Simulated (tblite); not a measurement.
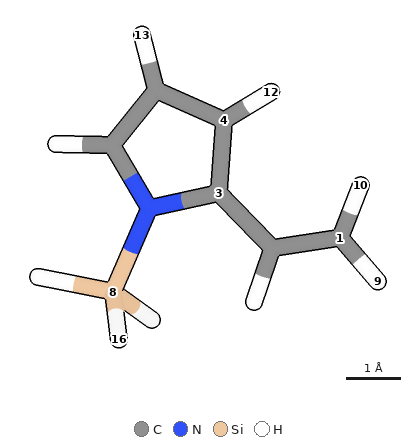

Figure 1. The starting structure (stick view, seen at a tilt; atoms are numbered from 1 in the order of the input). Bond lengths as drawn: C–C 1.33 to 1.44 Å, C–H 1.07 to 1.08 Å, C–N 1.37 to 1.38 Å, H–Si 1.46 Å and N–Si 1.75 Å.

Run report: C₆H₉NSi, molecular dynamics

- system: C₆H₉NSi
- method: GFN2-xTB Langevin dynamics, gas phase (tblite 0.8.0)

It belongs to a series of runs on one base structure; here: constitutional isomer.

Log
```
t/fs     T/K      E/eV
    0.0   345.3   -600.98516
   25.0   224.3   -600.60893
   50.0   288.4   -600.37521
   75.0   353.0   -600.46037
  100.0   238.9   -600.26683
  125.0   462.4   -600.39799
  150.0   373.6   -600.24341
  175.0   470.1   -600.33649
  200.0   316.9   -600.09173
  225.0   343.1   -600.28581
  250.0   400.2   -600.25391
  275.0   506.8   -600.43408
  300.0   302.3   -599.95903
  325.0   393.4   -600.12957
  350.0   465.1   -600.41940
  375.0   432.5   -600.33967
  400.0   314.2   -600.22719
  425.0   297.8   -600.32252
  450.0   285.7   -600.30214
  475.0   298.9   -600.29756
  500.0   335.5   -600.22659
  525.0   402.8   -600.40194
  550.0   354.4   -600.19911
  575.0   252.4   -600.25444
  600.0   389.6   -600.35787
  625.0   375.3   -600.38017
  650.0   306.2   -600.28930
  675.0   434.1   -600.33389
  700.0   285.7   -599.97346
  725.0   415.4   -600.22035
  750.0   474.5   -600.21396
  775.0   330.3   -600.17722
  800.0   385.7   -600.30889
  825.0   396.8   -600.27454
  850.0   382.6   -600.34365
  875.0   384.3   -600.29946
  900.0   402.4   -600.36831
  925.0   495.4   -600.53084
  950.0   319.2   -600.26175
  975.0   404.5   -600.33841
 1000.0   350.3   -600.25081
```

Trajectory as extended XYZ (Å, eV, eV/Å), 6 of the 41 frames kept, from step=0 to step=40
```
17
Properties=species:S:1:pos:R:3:forces:R:3 step=0 time_fs=0.0 energy=-600.98516 temperature=345.3
C     2.6701   -0.6965   -0.4390    0.0007   0.0019   0.0031
C     1.5996    0.0675   -0.2368   -0.0012  -0.0025   0.0028
C     0.2552   -0.4145   -0.0696   -0.0006   0.0030  -0.0019
C    -0.2296   -1.7038   -0.0830    0.0000   0.0017   0.0019
C    -1.6199   -1.6356    0.1234   -0.0019  -0.0021   0.0039
C    -1.9350   -0.3153    0.2556    0.0014  -0.0034  -0.0025
N    -0.8047    0.4466    0.1410   -0.0006   0.0003   0.0023
Si   -0.7597    2.1919    0.2657    0.0013  -0.0053   0.0016
H     3.6512   -0.2713   -0.5570    0.0030   0.0034  -0.0011
H     2.6022   -1.7689   -0.4922   -0.0020   0.0009  -0.0013
H     1.7143    1.1440   -0.1893    0.0023  -0.0034  -0.0005
H     0.3449   -2.5980   -0.2239   -0.0031   0.0060  -0.0024
H    -2.3005   -2.4633    0.1694   -0.0042  -0.0023  -0.0027
H    -2.8881    0.1472    0.4230    0.0053  -0.0008   0.0022
H     0.0958    2.5582    1.3951    0.0008   0.0004   0.0005
H    -0.2571    2.7402   -0.9945   -0.0024  -0.0008  -0.0026
H    -2.1456    2.5836    0.5021    0.0012   0.0029  -0.0032
17
Properties=species:S:1:pos:R:3:forces:R:3 step=8 time_fs=200.0 energy=-600.09173 temperature=316.9
C     2.2453   -1.1636   -0.5256   -0.8604  -0.3126  -1.2387
C     1.3084   -0.2999   -0.1215    1.4435  -0.5282  -0.2325
C    -0.0708   -0.5371   -0.0853   -0.8826   0.8172   0.1415
C    -0.7286   -1.6984   -0.1090    0.1498  -3.3157   0.1866
C    -2.0637   -1.5415    0.2696   -0.7868  -1.3245  -0.7058
C    -2.2200   -0.2215    0.4478    1.6011   0.2925  -0.6459
N    -1.0187    0.3918    0.2123    0.5959   2.8780   0.4812
Si   -0.7590    2.1925    0.3456   -0.6342  -1.1378   0.2871
H     3.3188   -0.8848   -0.5162   -1.1035  -0.7539  -0.0822
H     1.7595   -2.0196   -1.0877    1.6422   0.6870   0.7513
H     1.6126    0.5796    0.3470    0.4601   1.4885   0.6324
H    -0.2040   -2.6273   -0.2036   -0.1852  -0.4344  -0.2130
H    -2.8451   -2.3062    0.2514    0.5449   0.4100   0.2445
H    -3.0352    0.3803    0.5583   -1.8621   1.0713   0.5445
H     0.5376    2.7079    0.8768   -0.4891  -0.3827  -0.2559
H    -1.0887    2.7469   -0.9769    0.1632  -0.0258   0.1665
H    -1.8444    2.2915    1.3398    0.2033   0.5712  -0.0618
17
Properties=species:S:1:pos:R:3:forces:R:3 step=16 time_fs=400.0 energy=-600.22719 temperature=314.2
C     2.2173   -0.8946   -0.2684   -1.2932  -0.4574   0.2732
C     1.1413   -0.1144   -0.2986    1.3062   0.9385  -1.3547
C    -0.1346   -0.4655    0.1140   -2.5623   0.9439   1.0670
C    -0.7615   -1.6565    0.0981    0.4220  -2.4956   0.7464
C    -2.1159   -1.5110    0.5514    1.4904  -0.9493  -0.4782
C    -2.2662   -0.2112    0.7796   -0.3997   2.7722   0.1191
N    -1.0845    0.4705    0.4965   -0.5240   1.9701  -0.2061
Si   -0.9240    2.2967    0.2837   -0.0946  -1.9068   1.8673
H     3.0317   -0.6351   -0.8401    1.8012   0.5465  -0.7066
H     2.2369   -1.8830    0.1644   -0.1602   0.1832   0.1676
H     1.1261    0.8523   -0.8513    0.5561  -0.5387   0.5188
H    -0.0948   -2.5302   -0.0179   -1.2284   0.1495  -0.1805
H    -2.8673   -2.2254    0.7309   -0.2909  -0.7763  -0.0886
H    -3.1873    0.3403    1.0856    1.1572  -0.4953  -0.2716
H     0.3244    2.7383    0.9276   -0.2015  -0.1445   0.0257
H    -0.8980    2.6713   -1.0616    0.0248   0.2637  -1.6033
H    -2.1338    2.8126    0.9107   -0.0031  -0.0038   0.1044
17
Properties=species:S:1:pos:R:3:forces:R:3 step=24 time_fs=600.0 energy=-600.35787 temperature=389.6
C     2.0643   -0.7639    0.0271   -1.3939   1.6154   1.0660
C     1.0585   -0.0619    0.6247    2.2248  -0.0344  -0.8494
C    -0.3202   -0.3319    0.5134   -0.8898   1.3954  -0.4097
C    -0.9584   -1.5170    0.4732   -1.2710  -0.7231  -0.9416
C    -2.2844   -1.2800   -0.0143    0.3153  -0.7398   0.8901
C    -2.4190    0.0485   -0.0546   -0.3673   1.7135  -1.1700
N    -1.2444    0.7116    0.2118    0.5599  -1.1040   0.4248
Si   -1.0393    2.4537    0.2473    1.4735  -0.5726  -0.7188
H     3.0755   -0.4265    0.1697    0.0283  -0.1731  -0.1846
H     1.8359   -1.5281   -0.6656    0.0743  -0.8299  -0.0561
H     1.2973    0.9113    1.0264    0.2103  -0.0754   0.5159
H    -0.5510   -2.4727    0.6685    0.3386  -0.4689   0.1019
H    -3.1035   -1.9397   -0.2308    0.2813  -0.3276   0.1641
H    -3.2335    0.5805   -0.5274    0.0199   0.1375   0.4253
H     0.0817    2.8287    1.1079    0.0690  -0.1409   0.0710
H    -0.7173    3.0075   -1.0863   -0.1954  -0.2409   0.1452
H    -2.1877    2.9724    0.8418   -1.4780   0.5688   0.5261
17
Properties=species:S:1:pos:R:3:forces:R:3 step=32 time_fs=800.0 energy=-600.30889 temperature=385.7
C     1.8180   -0.8105    1.3122   -1.7992  -0.6061   1.0296
C     0.8442    0.0098    0.8703    3.1739   1.4734  -1.4597
C    -0.4887   -0.2786    0.4980   -0.1414  -0.7986   0.8803
C    -1.0575   -1.5330    0.5871   -2.2877   1.3843  -0.4546
C    -2.4519   -1.2779    0.3015    0.4981  -1.0865  -0.3876
C    -2.6308    0.0303   -0.0064    0.3305  -0.2598   0.5864
N    -1.4400    0.6787    0.2011    0.2452  -0.9427  -0.4554
Si   -1.4010    2.3470    0.5525   -0.3128   1.6984  -1.6747
H     2.8011   -0.5552    1.6528    0.0562   0.3785  -0.5153
H     1.4714   -1.7619    1.7064    0.2763  -0.1388  -0.1119
H     1.3084    0.9390    0.4257   -1.0063  -0.2975   0.6988
H    -0.6433   -2.4777    0.8348    0.2337  -0.1328  -0.0043
H    -3.2290   -2.0122    0.2387   -0.0302  -0.2405   0.0228
H    -3.5263    0.5645   -0.2723    0.1997  -0.0994   0.0652
H    -1.0959    2.5226    1.9320    0.2497   0.1963   0.6714
H    -0.5447    3.0514   -0.4882   -0.1950  -0.4010   0.7411
H    -2.7827    2.7937    0.1616    0.5091  -0.1271   0.3680
17
Properties=species:S:1:pos:R:3:forces:R:3 step=40 time_fs=1000.0 energy=-600.25081 temperature=350.3
C     1.5953   -0.2523    1.5693   -2.3454   1.5330  -0.6803
C     0.4806    0.4810    1.2949    2.5207  -0.4518   0.3457
C    -0.7574   -0.0391    0.8623    1.1522   1.0199   0.1205
C    -1.0788   -1.2296    0.3065    0.8657  -2.1613  -1.2091
C    -2.4165   -1.1088   -0.0877   -1.1572   0.4714  -0.4899
C    -2.8163    0.1534    0.2739   -2.2134   0.2247  -0.8468
N    -1.7883    0.8490    0.7686    0.0125   0.7295   0.7643
Si   -1.7581    2.6008    0.9325    1.3042   0.0993  -0.0684
H     2.5333    0.1324    1.8244    0.7931   0.5440   0.2784
H     1.4875   -1.2777    1.4428    0.1300  -1.5328   0.0897
H     0.4978    1.5614    1.2696    0.2792   0.1120   0.3785
H    -0.3277   -2.0524    0.0398   -1.4905   1.2262   0.7009
H    -3.0909   -1.6565   -0.7245    0.4036  -0.7353   0.3753
H    -3.8302    0.6338    0.1871    1.2935  -0.6939  -0.0641
H    -1.2928    2.9567    2.2783   -0.0292  -0.0672  -0.1334
H    -0.9988    3.3561   -0.1401   -0.1026  -0.6203   0.5253
H    -3.0883    2.9679    0.6888   -1.4165   0.3026  -0.0866
```

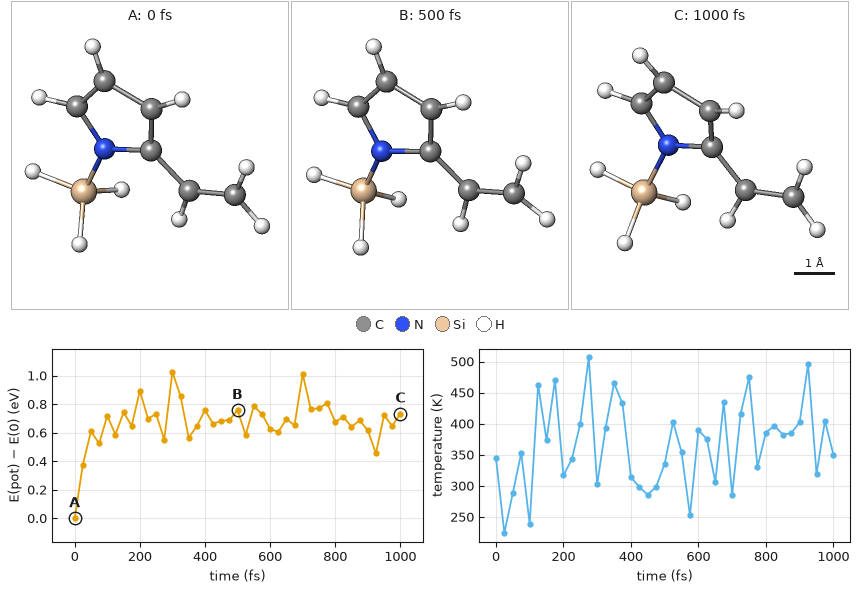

Figure 2. Frames of the molecular dynamics (ball-and-stick, seen at a tilt) above the curves, on which the letters mark them. The trajectory kept here has 41 frames over 1000 fs. The temperature starts at 345 K, ranges from 224 to 507 K and averages 375 K over the second half. The potential energy ends 0.734 eV above its first value. After an unweighted best fit of the last frame on the first, the root-mean-square displacement is 0.23 Å, and H13 has moved furthest (0.39 Å).

The run was set up as follows.

Input
```
{"job": {"kind": "md", "xc": "GFN2-xTB", "basis": "xTB", "temperature": 400, "steps": 2000, "every": 50}, "charge": 0, "multiplicity": 1}
C      2.670118    -0.696467    -0.439020
C      1.599550     0.067477    -0.236831
C      0.255203    -0.414489    -0.069574
C     -0.229647    -1.703808    -0.083007
C     -1.619923    -1.635582     0.123416
C     -1.935024    -0.315256     0.255600
N     -0.804683     0.446566     0.140983
Si    -0.759691     2.191880     0.265738
H      3.651217    -0.271254    -0.556980
H      2.602218    -1.768925    -0.492191
H      1.714273     1.143989    -0.189305
H      0.344938    -2.598022    -0.223895
H     -2.300473    -2.463321     0.169435
H     -2.888085     0.147220     0.423004
H      0.095798     2.558163     1.395145
H     -0.257141     2.740227    -0.994498
H     -2.145646     2.583633     0.502068
```

The first line tells a small driver script what to run in tblite; the rest is the geometry in Å.

Command:
```bash
OMP_NUM_THREADS=1 python <driver script> task.json out
```

Key numbers

```json
{"quantity": "outcome", "value": "finished"}
{"quantity": "mean temperature over the second half", "value": "375 K"}
{"quantity": "trajectory", "value": "41 frames kept, 1000 fs"}
{"quantity": "hardware", "value": "1 CPU thread, shared host"}
{"quantity": "wall time", "value": "12 s"}
{"quantity": "peak memory", "value": "0.19 GiB"}
```

Hardware used: one thread of Arm Neoverse V2. The machine was shared with other jobs.
